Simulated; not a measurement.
**Stack of 1T-NiS2 under honeycomb BAs, shifted by two thirds of the diagonal in a perpendicular field**

Wanted: the out-of-plane response of the stack of 1T-NiS2 under honeycomb BAs, shifted by two thirds of the diagonal. A positive field points along +c.

Calculated with an electronic-structure code; plane-wave DFT, PBE-D3(BJ), built-in PAW.

## (1) Starting point

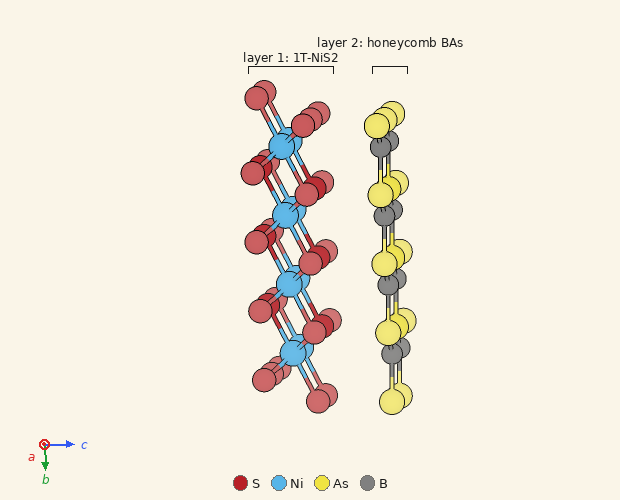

The starting structure, seen from the side, with the c axis across the page (sulfur red, nickel blue, arsenic yellow, boron grey). 1×3×1 cells are drawn. Some periodic images of atoms are drawn too.

The cell holds 5 atoms: 2 S, 1 Ni, 1 As and 1 B. Cell: a = 3.370 Å, b = 3.370 Å, c = 41.037 Å, α = 90.0°, β = 90.0°, γ = 120.0°. Regions: layer 1: 1T-NiS2, 3 atoms (2 S and 1 Ni); layer 2: honeycomb BAs, 2 atoms (1 As and 1 B). Vacuum lies along c.

## (2) Relaxing the slab

The starting cell is a guess, so the in-plane lattice and the atoms are relaxed first, with the slab cut off from its images along the normal.

Contents of input.yaml:

```yaml
crystal:
  lattice:
    - [3.37, 0.0, 0.0]
    - [-1.685, 2.9185056108, 0.0]
    - [0.0, 0.0, 41.0374127385]
  atoms:
    - { symbol: S, position: [0.6666666667, 0.3333333333, 0.4386241432] }
    - { symbol: Ni, position: [0.0, 0.0, 0.4634479881] }
    - { symbol: S, position: [0.3333333333, 0.6666666667, 0.488271833] }
    - { symbol: As, position: [0.3333333333, 0.6666666667, 0.5613758568] }
    - { symbol: B, position: [0.0, 0.0, 0.5613758568] }
  periodic: [true, true, false]
kpoints:
  mp_grid: { grid: [12, 12, 1] }
hamiltonian:
  xc: pbe
  dispersion: d3bj
scf:
  occupations: { method: fermi_dirac, width: 0.05 }
  convergence: { dr2_threshold: 1.0e-09 }
relax:
  f_tol: 0.004
  max_steps: 90
  cell: {}
output:
  write_potential: true
  write_density: true
  volumetric_format: npy
```

The run is started by

```bash
$ dft run input.yaml --threads 2 --pin off --max-ram 3072MiB --backend cpu --events-out ev --progress --plain --runs-dir out
```

Numbers of over 12 decimals in the logs are rounded to 6 here.

Log:

```text
Warning: relax.cell: scf.convergence.dr2_threshold = 1e-9 eV is looser than the 2.21117830277e-10 eV advised for a relaxation that steers and ends on the stress (1e-10 eV for each atom of the cell: 5, times the square of relax.cell.stress_2d_tol = 0.05 N/m over 15.0 Å (the atoms' height at the walk's start and 5 Å past either face), 3.325e-2 GPa, over a crystal's default 0.05). What an SCF threshold leaves in a stress goes as its square root, and in the free energy as the threshold itself, and one threshold admits the most on a small cell: [figures from the program's tests cut] Set scf.convergence.dr2_threshold to 2.21117830277e-10 eV or tighter. [rest of the remark cut]
Engine: dft, x86_64-unknown-linux-gnu
Pseudopotentials: kind: paw
Pseudopotential: S, paw, valence charge 6, recommended cutoff 420 eV (normal), S.paw
Pseudopotential: Ni, paw, valence charge 18, recommended cutoff 420 eV (normal), Ni.paw
Pseudopotential: As, paw, valence charge 15, recommended cutoff 420 eV (normal), As.paw
Pseudopotential: B, paw, valence charge 3, recommended cutoff 420 eV (normal), B.paw
Functional definition: PBE
  parameter kappa = 0.804
  parameter beta = 0.066725
  exchange = pbe_x(kappa = kappa, mu = beta*pi^2/3)
  correlation = pbe_c(beta = beta)
Crystal: 5 atoms, lattice volume = 403.618 Å³
Basis set: ecut = 420 eV, 7973 PW (Γ), exchange–correlation on 48×48×576 points (8 copies of the dense FFT grid, shifted against one another)
Bands: 29, of which v1, the nominal top of the filled ones, is band 24 counted from 1 (23 counted from 0)
Symmetry: 6 space group operations
Space group: P3m1 (ITA 156), of the structure as read, at distance tolerance 7.4e-5 Å
k-points: 19 of 144 (time reversal used)
Non-local potential: S, projectors of the file, l = 0: 2, l = 1: 2, l = 2: 2
Non-local potential: Ni, projectors of the file, l = 0: 3, l = 1: 2, l = 2: 3, l = 3: 1
Non-local potential: As, projectors of the file, l = 0: 2, l = 1: 2, l = 2: 3, l = 3: 1
Non-local potential: B, projectors of the file, l = 0: 2, l = 1: 2, l = 2: 1
PAW form: soft (Blöchl's): semilocal exchange-correlation on the pseudo side does not see the compensation charge
PAW one-centre angular grid: S, 110 points (default); XC on 64 Gauss nodes
PAW one-centre angular grid: Ni, 590 points (default); XC on 64 Gauss nodes
PAW one-centre angular grid: As, 590 points (default); XC on 64 Gauss nodes
PAW one-centre angular grid: B, 110 points (default); XC on 64 Gauss nodes
Initial density: superposition of atomic densities (neutral atoms: chi_scale 0, normalization atom), corrected by the library's trained network
Initial wavefunctions: pseudopotential atomic-orbital guess
Functional: x = pbe(κ = 0.804, μ = 0.219515), c = pbe(β = 0.066725)
SCF iter   1: F=—  HF=-12656.853619 eV  |F-HF|=—  |Δ(HF+E_count)|=         —  Δρ=3.99e-3  dr2=2.49e-1  ethr=1.77e-3  ⟨swp⟩=14.9  Hψ=4077  notcnv=0
preconditioner: auto → LDOS  [insulator: Δε(μ)=0.311 eV  Ē_g=8.408 eV  σ=0.050 eV  W_gap=0.88  n_scr=24 (ndim 8)  ℏωp=10.1 eV  f_vac=0.780  D(μ)=0.12/eV (n_scr^D=2)  ε∞_Penn≈2.4  β→1.0]
SCF iter   2: F=—  HF=-12656.888910 eV  |F-HF|=—  |Δ(HF+E_count)|=   3.53e-2  Δρ=1.05e-2  dr2=7.63e-1  ethr=5.20e-4  ⟨swp⟩=5.0  Hψ=1210  notcnv=0  defer=1  recentre
SCF iter   3: F=—  HF=-12656.841140 eV  |F-HF|=—  |Δ(HF+E_count)|=   4.78e-2  Δρ=2.75e-3  dr2=4.83e-2  ethr=5.20e-4  ⟨swp⟩=4.0  Hψ=1132  notcnv=0
SCF iter   4: F=—  HF=-12656.838579 eV  |F-HF|=—  |Δ(HF+E_count)|=   2.56e-3  Δρ=2.59e-4  dr2=1.27e-3  ethr=1.01e-4  ⟨swp⟩=2.7  Hψ=855  notcnv=0
SCF iter   5: F=—  HF=-12656.838830 eV  |F-HF|=—  |Δ(HF+E_count)|=   2.50e-4  Δρ=2.16e-4  dr2=1.77e-4  ethr=2.64e-6  ⟨swp⟩=2.8  Hψ=1018  notcnv=0
SCF iter   6: F=—  HF=-12656.838827 eV  |F-HF|=—  |Δ(HF+E_count)|=   2.66e-6  Δρ=4.20e-5  dr2=6.00e-6  ethr=3.68e-7  ⟨swp⟩=2.7  Hψ=991  notcnv=0
SCF iter   7: F=—  HF=-12656.838719 eV  |F-HF|=—  |Δ(HF+E_count)|=   1.07e-4  Δρ=1.35e-5  dr2=1.05e-6  ethr=1.25e-8  ⟨swp⟩=3.0  Hψ=1152  notcnv=0
SCF iter   8: F=—  HF=-12656.838732 eV  |F-HF|=—  |Δ(HF+E_count)|=   1.30e-5  Δρ=5.64e-6  dr2=2.43e-7  ethr=2.18e-9  ⟨swp⟩=3.2  Hψ=1075  notcnv=0
SCF iter   9: F=—  HF=-12656.838733 eV  |F-HF|=—  |Δ(HF+E_count)|=   9.92e-8  Δρ=2.77e-6  dr2=4.02e-8  ethr=5.07e-10  ⟨swp⟩=2.9  Hψ=1007  notcnv=0
SCF iter  10: F=-12656.838733 eV  HF=-12656.838733 eV  |F-HF|=3.12e-8  |Δ(HF+E_count)|=   6.88e-8  Δρ=4.78e-7  dr2=6.95e-10  ethr=2.08e-12  ⟨swp⟩=11.3  Hψ=5024  notcnv=0
SCF 1 converged in 10 iterations: F = -12656.838733 eV  dr2 = 6.95e-10
  greatest PAW one-centre occupation: 1.000 electrons in one spin orbital (limit 2), on the Ni atom at site 1 (counted from 0), in its partial waves of l = 1
relax step   1: F+E_penalty+E_count = -12656.83873264 eV  Δ(F+E_penalty+E_count) = +0.000e0 eV  max|allowed force component| = 1.842e0 eV/Å  Δτ_max = 0.0000 Å  P = +3.778 N/m  Ω = 403.618 Å³  fix = [c, alpha, beta]  reactions: c +0.000 N/m  (10 SCF iters, accepted)
Crystal: 5 atoms, lattice volume = 400.146 Å³
Basis set: ecut = 420 eV, 7901 PW (Γ), exchange–correlation on 48×48×576 points (8 copies of the dense FFT grid, shifted against one another)
Initial density: handed on by an earlier stage of this run
Initial wavefunctions: those handed on with the density
iter 1 solved again at ethr=3.41e-4 eV; its pass at ethr=3.10e-3 eV (dr2=1.64e-1 eV) is discarded
SCF iter   1: F=—  HF=-12657.073640 eV  |F-HF|=—  |Δ(HF+E_count)|=         —  Δρ=9.36e-3  dr2=1.67e-1  ethr=3.41e-4  ⟨swp⟩=2.2  Hψ=4127  notcnv=0
preconditioner: auto → Resta (q_TF=auto, 1.916 Å⁻¹)  ε∞=2.5  [insulator: Δε(μ)=0.634 eV  Ē_g=8.326 eV  σ=0.050 eV  W_gap=1.00  n_scr=24 (ndim 8)  ℏωp=10.2 eV  f_vac=0.770  D(μ)=0.01/eV (n_scr^D=0)  ε∞_Penn≈2.5  vacuum switching on, ρ_ref=5.0e-3 e/Å³]
SCF iter   2: F=—  HF=-12657.083551 eV  |F-HF|=—  |Δ(HF+E_count)|=   9.91e-3  Δρ=8.87e-3  dr2=2.46e-1  ethr=3.41e-4  ⟨swp⟩=3.7  Hψ=987  notcnv=0
SCF iter   3: F=—  HF=-12657.099990 eV  |F-HF|=—  |Δ(HF+E_count)|=   1.64e-2  Δρ=1.15e-2  dr2=4.17e-1  ethr=3.41e-4  ⟨swp⟩=3.6  Hψ=1107  notcnv=0
SCF iter   4: F=—  HF=-12657.068194 eV  |F-HF|=—  |Δ(HF+E_count)|=   3.18e-2  Δρ=1.82e-3  dr2=2.31e-2  ethr=3.41e-4  ⟨swp⟩=2.3  Hψ=847  notcnv=0
SCF iter   5: F=—  HF=-12657.068492 eV  |F-HF|=—  |Δ(HF+E_count)|=   2.98e-4  Δρ=8.47e-4  dr2=5.41e-3  ethr=4.81e-5  ⟨swp⟩=2.0  Hψ=921  notcnv=0  defer=1
SCF iter   6: F=—  HF=-12657.068465 eV  |F-HF|=—  |Δ(HF+E_count)|=   2.77e-5  Δρ=4.17e-4  dr2=6.81e-4  ethr=1.13e-5  ⟨swp⟩=1.8  Hψ=716  notcnv=0  defer=1
[...]
SCF iter  11: F=—  HF=-12657.100243 eV  |F-HF|=—  |Δ(HF+E_count)|=   1.48e-5  Δρ=1.67e-6  dr2=2.08e-8  ethr=7.34e-10  ⟨swp⟩=3.4  Hψ=1177  notcnv=0
SCF iter  12: F=—  HF=-12657.100243 eV  |F-HF|=—  |Δ(HF+E_count)|=  6.89e-10  Δρ=1.40e-6  dr2=6.30e-9  ethr=4.34e-11  ⟨swp⟩=3.6  Hψ=1182  notcnv=0
SCF iter  13: F=—  HF=-12657.100243 eV  |F-HF|=—  |Δ(HF+E_count)|=  2.36e-11  Δρ=4.66e-7  dr2=1.31e-9  ethr=1.31e-11  ⟨swp⟩=2.8  Hψ=864  notcnv=0
SCF iter  14: F=-12657.100243 eV  HF=-12657.100243 eV  |F-HF|=7.82e-11  |Δ(HF+E_count)|=  3.64e-11  Δρ=7.96e-8  dr2=1.50e-10  ethr=2.08e-12  ⟨swp⟩=10.5  Hψ=3837  notcnv=0
SCF 3 converged in 14 iterations: F = -12657.100243 eV  dr2 = 1.50e-10
relax step   3: F+E_penalty+E_count = -12657.10024282 eV  Δ(F+E_penalty+E_count) = -3.172e-2 eV  max|allowed force component| = 6.479e-2 eV/Å  Δτ_max = 0.1066 Å  P = +0.367 N/m  Ω = 398.730 Å³  energy of the carried Pulay correction = +3.094e-4 eV  fix = [c, alpha, beta]  reactions: c +0.000 N/m  (14 SCF iters, accepted)
[...]
relax step   4: F+E_penalty+E_count = -12657.10085339 eV  Δ(F+E_penalty+E_count) = -6.106e-4 eV  max|allowed force component| = 1.914e-2 eV/Å  Δτ_max = 0.0100 Å  P = +0.138 N/m  Ω = 398.964 Å³  energy of the carried Pulay correction = +2.945e-4 eV  fix = [c, alpha, beta]  reactions: c +0.000 N/m  (10 SCF iters, accepted)
[...]
relax step   5: F+E_penalty+E_count = -12657.10100218 eV  Δ(F+E_penalty+E_count) = -1.488e-4 eV  max|allowed force component| = 1.003e-2 eV/Å  Δτ_max = 0.0096 Å  P = +0.050 N/m  Ω = 399.227 Å³  energy of the carried Pulay correction = +2.778e-4 eV  fix = [c, alpha, beta]  reactions: c +0.000 N/m  (10 SCF iters, accepted)
[...]
relax step   6: F+E_penalty+E_count = -12657.10101774 eV  Δ(F+E_penalty+E_count) = -1.556e-5 eV  max|allowed force component| = 1.290e-3 eV/Å  Δτ_max = 0.0034 Å  P = +0.005 N/m  Ω = 399.329 Å³  energy of the carried Pulay correction = +2.713e-4 eV  fix = [c, alpha, beta]  reactions: c +0.000 N/m  (9 SCF iters, accepted)
Initial wavefunctions: pseudopotential atomic-orbital guess (no wavefunctions were taken with the density)
iter 1 solved again at ethr=4.78e-7 eV; its pass at ethr=3.10e-3 eV (dr2=2.29e-4 eV) is discarded
SCF iter   1: F=—  HF=-12657.100829 eV  |F-HF|=—  |Δ(HF+E_count)|=         —  Δρ=6.08e-6  dr2=2.38e-8  ethr=4.78e-7  ⟨swp⟩=5.4  Hψ=6217  notcnv=0
eigensolver tolerance schedule: the retry pair's looser diagonalisation over-reported the residual by 9624.10 of it (diagonalisation noise at an unbounded share of the residual, at the tolerance the schedule requests for it); recorded, not acted on — ethr = c·dr2/N_el stays at c = 1.0e-1
preconditioner: auto → Resta (q_TF=auto, 1.917 Å⁻¹)  ε∞=2.5  [insulator: Δε(μ)=0.606 eV  Ē_g=8.221 eV  σ=0.050 eV  W_gap=0.99  n_scr=24 (ndim 8)  ℏωp=10.2 eV  f_vac=0.767  D(μ)=0.01/eV (n_scr^D=0)  ε∞_Penn≈2.5  vacuum switching on, ρ_ref=4.9e-3 e/Å³]
SCF iter   2: F=—  HF=-12657.100763 eV  |F-HF|=—  |Δ(HF+E_count)|=   6.66e-5  Δρ=6.95e-6  dr2=1.23e-7  ethr=4.97e-11  ⟨swp⟩=6.0  Hψ=2223  notcnv=0
SCF iter   3: F=—  HF=-12657.100763 eV  |F-HF|=—  |Δ(HF+E_count)|=   7.22e-8  Δρ=1.42e-5  dr2=7.52e-7  ethr=4.97e-11  ⟨swp⟩=2.4  Hψ=1046  notcnv=0  recentre
SCF iter   4: F=—  HF=-12657.100763 eV  |F-HF|=—  |Δ(HF+E_count)|=   5.52e-8  Δρ=1.49e-6  dr2=4.61e-9  ethr=4.97e-11  ⟨swp⟩=3.0  Hψ=1211  notcnv=0
SCF iter   5: F=—  HF=-12657.100763 eV  |F-HF|=—  |Δ(HF+E_count)|=   3.49e-9  Δρ=7.17e-7  dr2=5.34e-9  ethr=9.60e-12  ⟨swp⟩=2.3  Hψ=832  notcnv=0
SCF iter   6: F=-12657.100763 eV  HF=-12657.100763 eV  |F-HF|=3.64e-12  |Δ(HF+E_count)|=  1.60e-10  Δρ=3.79e-7  dr2=4.43e-10  ethr=2.08e-12  ⟨swp⟩=14.1  Hψ=4703  notcnv=0
SCF 7 converged in 6 iterations: F = -12657.100763 eV  dr2 = 4.43e-10
relax step   7: F+E_penalty+E_count = -12657.10076262 eV  Δ(F+E_penalty+E_count) = +2.551e-4 eV  max|allowed force component| = 1.334e-3 eV/Å  Δτ_max = 0.0000 Å  P = +0.000 N/m  Ω = 399.329 Å³  fix = [c, alpha, beta]  reactions: c +0.000 N/m  stress off target by 3.45e-4 N/m on what of the cell is left free  SCF on the basis re-selected at this cell (its energy is not comparable with the rows above)  (6 SCF iters)
basis re-selected at this cell: Δ(F+E_penalty+E_count) = +2.551e-4 eV, ΔP = -0.005 N/m vs the last step (what re-selecting the basis moved, of the pressure what is left beyond the Pulay correction that the steps carried, after the strain that the cell walked since its last selection, with what the two solves' SCF thresholds leave and, on support functions, any second-order correction that the steps lacked; it is no m [...]
WARN: The output density's exchange-correlation potential varies sharply where the density is thin. Do not read a vacuum level from v_tot or v_xc, or from such a field of the output density. On a cell that repeats whose density bears no net charge and no dipole along the vacuum's axis use v_es (v_loc + v_h of the components); under efield.dipole_correction with no amplitude use v_es + v_field, which holds any externa [...]
SCF converged after 6 iterations
Free energy (F): -12657.100763 eV
Harris-Foulkes:  -12657.100763 eV  (|F-HF|=3.64e-12)
Internal energy: -12657.100618 eV  (E = F + TS)
E sigma→0 (E₀):  -12657.100690 eV
Entropy (-TS):   -0.000145 eV (-0.029 meV/atom)
Fermi energy:    -5.146603 eV
--- Per-component energies (eV) ---
  E_band       = -1363.029539
  E_kinetic    = 644.449105
  E_local      = -172338.134368  (includes V_loc(G=0)·N_el)
  E_nonlocal   = 30.609765
  E_hartree    = 85499.979651
  E_xc         = -388.941934
  E_vxc        = -399.808871  (∫ρ·V_xc dr)
  E_paw        = -4741.188496  (= ΣΔE_a)
  E_vpaw       = -300.102946  (= ΣTr[D̂ρ^β])
  E_aug_tail   = 0.000505  (compensation charges beyond the density's cutoff)
  E_ewald      = 78637.365740
  E_disp       = -1.240585  (pairwise vdW)
  E_smearing   = -0.000145  (= −TS)
  E_closure    = -0.000000  (closes the sum)
  Σ components = -12657.100763   (vs F -12657.100763, Δ=0.00e0)
--- Forces (eV/Å), atoms counted from 1 ---
  atom   1  S      0.00000000    -0.00000000    -0.00017676
  atom   2  Ni     0.00000000    -0.00000000     0.00047346
  atom   3  S     -0.00000000     0.00000000     0.00133469
  atom   4  As     0.00000000     0.00000000    -0.00079271
  atom   5  B      0.00000000    -0.00000000    -0.00083464
  max |Σ_I F_I| component: 4.04e-6 eV/Å
--- 2D stress c σ (N/m, compression-positive) ---
        0.000345      -0.000000       0.000000
       -0.000000       0.000345       0.000000
        0.000000       0.000000       0.000000
  P = ½ c Tr σ = 0.0003 N/m
--- Band table (eV; the first three rows and the last of 19) ---
  k-point 0: bands = [... 20 lower, -6.6790, -6.0528, -5.5163, -5.5163, -3.6105, -3.6105, -1.3417, -1.1428, ... 1 higher]
  k-point 1: bands = [... 20 lower, -6.7967, -5.9450, -5.7573, -5.5956, -3.9656, -3.6637, -1.2468, -1.0289, ... 1 higher]
  k-point 2: bands = [... 20 lower, -7.1312, -6.1792, -5.8499, -5.6739, -4.6434, -3.7524, -1.5839, -0.6866, ... 1 higher]
  k-point 18: bands = [... 20 lower, -7.6186, -6.9938, -6.8334, -5.4093, -4.6230, -4.6157, -4.2304, 0.8130, ... 1 higher]
  the weakly bound empty levels are not read free of the cell's end (no_gap_told)
--- Relaxed structure (6 steps of the walk, 6 accepted, 1 SCFs on fresh bases) ---
  F+E_penalty+E_count = -12657.10076262 eV   max|allowed force component| = 1.334e-3 eV/Å   (the final SCF, on the basis selected at the relaxed cell)
  cell:  # Å, volume = 399.3292 Å³
    - [3.352048, 0, 0]
    - [-1.676024, 2.902959, 0]
    - [0, 0, 41.0374127385]
  atoms:
    - { symbol: S, position: [0.666667, 0.333333, 0.431335] }
    - { symbol: Ni, position: [-1.480297366145334e-17, -2.3684757860264052e-17, 0.459751] }
    - { symbol: S, position: [0.333333, 0.666667, 0.488003] }
    - { symbol: As, position: [0.333333, 0.666667, 0.565808] }
    - { symbol: B, position: [-1.4802973661453348e-17, -2.3684757860264052e-17, 0.568199] }
```

The job ended after 4 min (2 threads of Intel Xeon at 2.50GHz (Skylake/Cascade Lake), shared host; peak memory 0.71 GiB).

This run has no spin polarisation, although Ni can carry a moment.

Relaxation path:

```csv
step,energy less that of the first step (eV),largest force component (eV/Å),volume (Å³)
1,0.0000,1.8417,403.62
2,-0.2298,0.5590,400.15
3,-0.2615,0.0648,398.73
4,-0.2621,0.0191,398.96
5,-0.2623,0.0100,399.23
6,-0.2623,0.0013,399.33
7*,-0.2620,0.0013,399.33
```

Relaxation steps marked * repeat the geometry before them on a plane-wave basis chosen anew for their cell, so energy and pressure can jump there.

The run keeps the 6 symmetry operations that it works with, so distortions that break them were not tested.

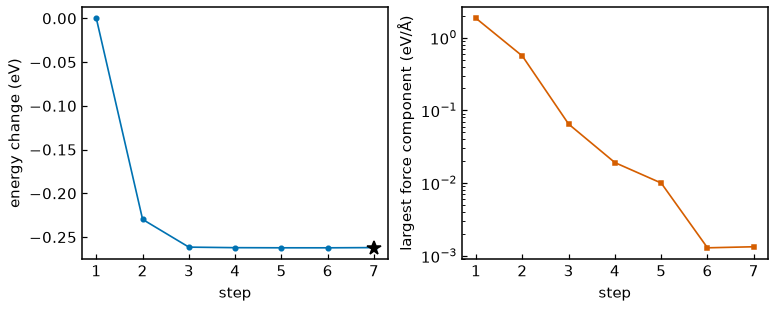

Energy and largest force along the relaxation. Stars mark steps on a basis chosen anew.

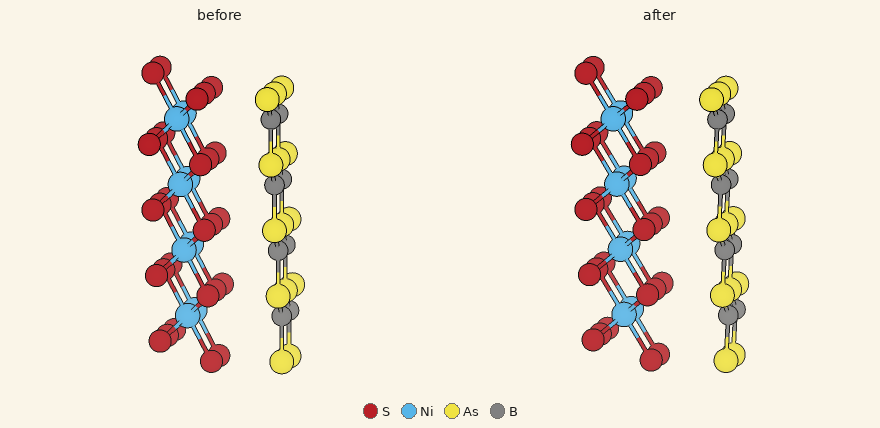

Before and after, at one scale.

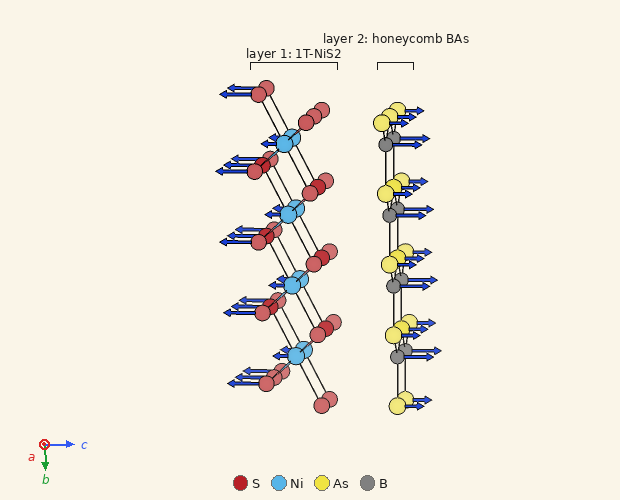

Displacements in the relaxation, exaggerated, measured against the changing cell; the longest in the cell stands for 0.30 Å. 1×3×1 cells are drawn. Some periodic images of atoms are drawn too.

```csv
cell as run,before,after,change
a (Å),3.370,3.352,-0.5 %
b (Å),3.370,3.352,-0.5 %
```

The atoms that moved most (Å, along periodic axes as changes of fractional coordinates times the final cell, across vacuum about the mean position):

```csv
atom,dx,dy,dz,length
S1,0.000,0.000,-0.299,0.299
B5,0.000,0.000,0.280,0.280
As4,0.000,0.000,0.182,0.182
Ni2,0.000,0.000,-0.152,0.152
S3,0.000,0.000,-0.011,0.011
```

The relaxed structure:

```xyz
5
Lattice="3.3520 0.0000 0.0000 -1.6760 2.9030 0.0000 0.0000 0.0000 41.0374" Properties=species:S:1:pos:R:3
S     1.6760    0.9677   17.7009
Ni    0.0000    0.0000   18.8670
S     0.0000    1.9353   20.0264
As    0.0000    1.9353   23.2193
B     0.0000    0.0000   23.3174
```

Numbers from this step:

```yaml
energy_at_zero_smearing: -12657.1007 eV
```

The lattice constant a goes from 3.370 to 3.352 Å.

(Continued in part 2 of 2.)

[Logs are printed without paths, hosts, clocks, repeated set-up lines and the standing remarks that a program may print on its own settings, such as how far it seeks lower states.]

[Hosts, paths, dates, database ids (printed as entryN), source tags and the programs' standing remarks are cut or masked in the printed files.]

[Maps of the electrostatic potential energy from the program leave out the sawtooth potential of an applied field or a dipole correction, so their vacuum need not be flat; planar profiles and work functions include it.]
